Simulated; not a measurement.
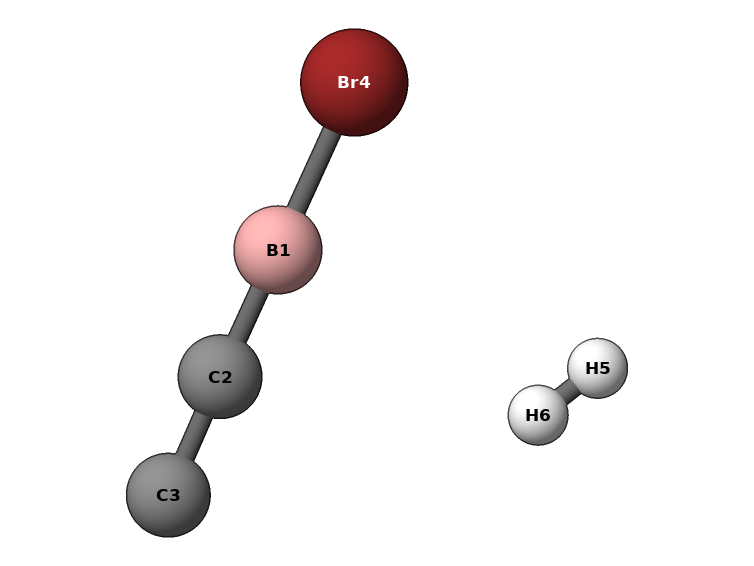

The questions are on Mulliken charges. Computed geometry: PBE0-D4/def2-TZVP optimisation. No frequency run is at hand to confirm it as a minimum. Properties computed with RKS PBE0-D4/def2-TZVP.

List the Mulliken charges.

| atom | value (e) |
| --- | --- |
| B1 | −0.08 |
| C2 | 0.11 |
| C3 | −0.18 |
| Br4 | 0.15 |
| H5 | −0.01 |
| H6 | 0.02 |

Mulliken values depend strongly on the basis set and can even reverse the polarity of a bond.

Time and hardware: the PBE0-D4/def2-TZVP run behind this (6 atoms in its input) took 20 s on 2 threads of AMD EPYC 7B13. The host was shared with other jobs. The program was a development build.
